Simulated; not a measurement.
**CH4O: density, localisation and related maps**

```xyz
6

C    -0.6509   -0.4392   -0.1654
O    -1.2922    0.6761   -0.7349
H    -0.5278   -0.3591    0.9340
H     0.3567   -0.5041   -0.6046
H    -1.1671   -1.3973   -0.3792
H    -2.1772    0.7409   -0.3552
```

Geometry: B3LYP-D3(BJ)/def2-SVP.

Method: isolated molecule in a Gaussian basis; Kohn-Sham density functional theory, functional PBE0.

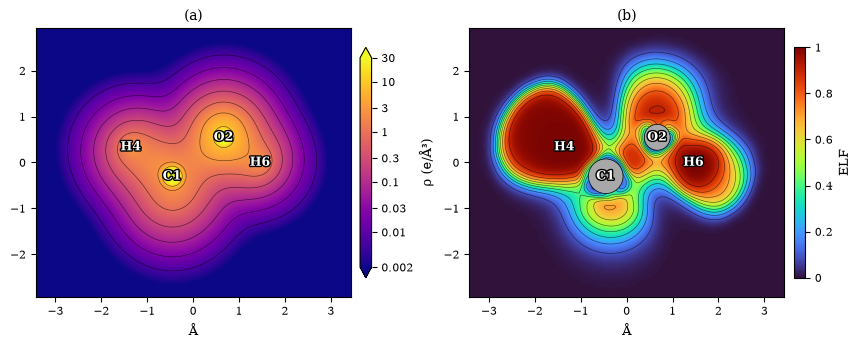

Figure 1. (a) electron density; (b) electron localisation function on the plane of atoms C1, O2 and H6. Grey discs cover the atomic cores in the ELF map.

### What does the map show?

- The section cuts through C, O and H sites.
- C–O (1.41 Å): the density is about 2.1 e/Å³ at the midpoint, with its minimum of 1.8 e/Å³ about 0.5 Å from C; the ELF peaks at about 0.85 between the atoms; a shared but strongly polarised pair.
- O–H (0.97 Å): the density is about 3.8 e/Å³ at the midpoint; the ELF climbs to about 1 towards the hydrogen, as it does in any bond to H (an ordinary covalent bond to hydrogen).
- C–H (1.10 Å): ρ is about 2 e/Å³ halfway; the ELF climbs to about 1 towards the hydrogen (an ordinary covalent bond to hydrogen).
- The ELF also peaks beside O2, away from the bonds: lone-pair regions.

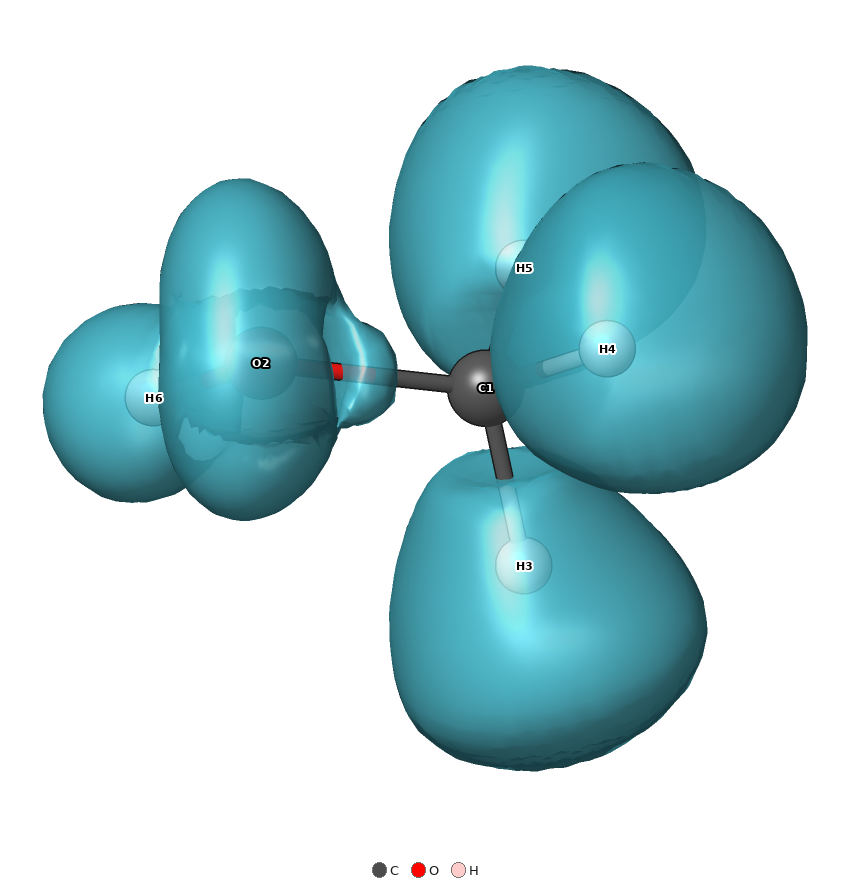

Figure 2. Isosurface of the ELF at 0.8 (cyan), seen from one side. Only the valence region is drawn (cores and ρ < 0.01 e/Å³ removed).

### Identify the bonds, lone pairs and shells in this picture.

The ELF exceeds this value in three regions around hydrogen nuclei and one joined region spread over several atoms (H, O), in which their bonds and any lone pairs are merged.

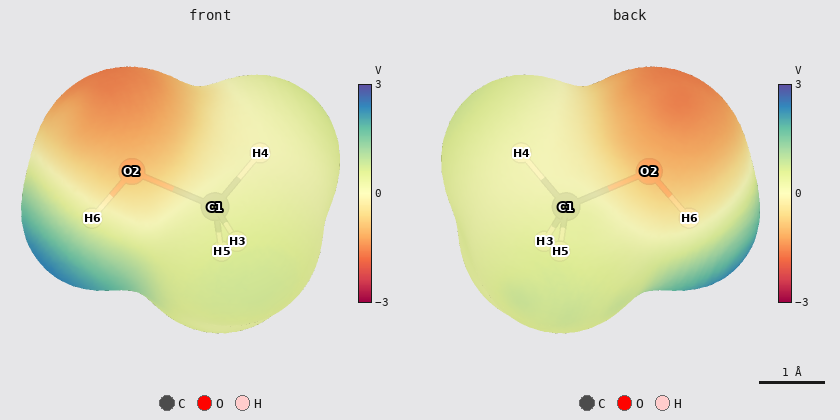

Figure 3. The molecular electrostatic potential painted on the density surface at 0.002 e/bohr³, seen from the front and from behind; the colour scale runs from red (negative) to blue (positive).

### Which sites attract a positive test charge, and which a negative one?

A positive charge is drawn to the negative regions and a negative charge to the positive ones. The most negative region (about −1.6 V) lies over O2, the most positive (about +2.3 V) over H6. O2 is a likely acceptor of a hydrogen bond.

### What dipole moment does the calculation give?

Its dipole moment is 1.62 D.

Run time: the run behind this (6 atoms in its input) needed 4.2 s of wall time on one thread of AMD EPYC (Zen 3). Launch command: `dft run input.yaml --threads 1 --pin off --max-ram 2610MiB --events-out events.jsonl --progress --plain --runs-dir runs`. The host was shared, and the program was a development build.
